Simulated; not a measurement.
# Electrostatic potential of Bi₂Se₃ quintuple layer under In₂Se₂

Bi₂Se₃ quintuple layer under In₂Se₂ between vacuum on both sides (r²SCAN-D4, 12 × 12 k-points in the plane). The curve is the electrostatic potential energy of an electron, averaged over planes parallel to the surface; zero is the valence edge.

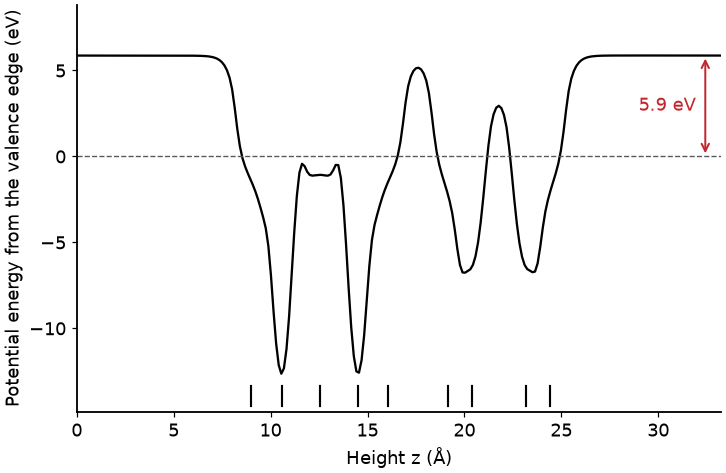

Away from the layers the potential is flat, and its height above the valence edge is the ionisation energy: 5.9 eV on both faces. The ticks at the foot mark the nine atomic layers, 15.4 Å from the first to the last. Near the atoms the curve depends on how their cores are smoothed; only its flat parts count here. Both sheets share one cell in the plane, so at least one of them is strained.

Values given without a source come from calculations.

Measured cost: 94 s on 4 threads of Intel Xeon Platinum 8375C at 2.90GHz (Ice Lake), shared host (SCF, bands and DOS, r2SCAN-D4, In2Bi2Se5, 9 atoms, k-mesh 12×12×1, cutoff 500 eV).
